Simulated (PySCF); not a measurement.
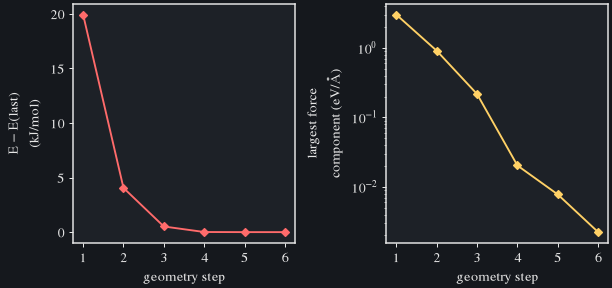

History of a geometry optimisation. The run: SeNI molecule, by PySCF 2.14.0, RKS-based PBE0, Se def2-TZVP, N def2-TZVP, I def2-TZVP with ECP28; non-relativistic Hamiltonian with scalar-relativistic core potentials; density fitting. The start has point group Cs, which is kept. A held symmetry can leave a saddle point.

The optimisation met its thresholds at geometry 6, counting the start as the first. The energy fell by about 20 kJ/mol from the first step to the last. The largest force component goes from about 3 eV/Å at the start to 2.2 × 10⁻³ eV/Å at the end.

Timing: the PySCF run behind this (3 atoms in its input) needed 13 s (wall time) on 4 threads (processor not recorded).
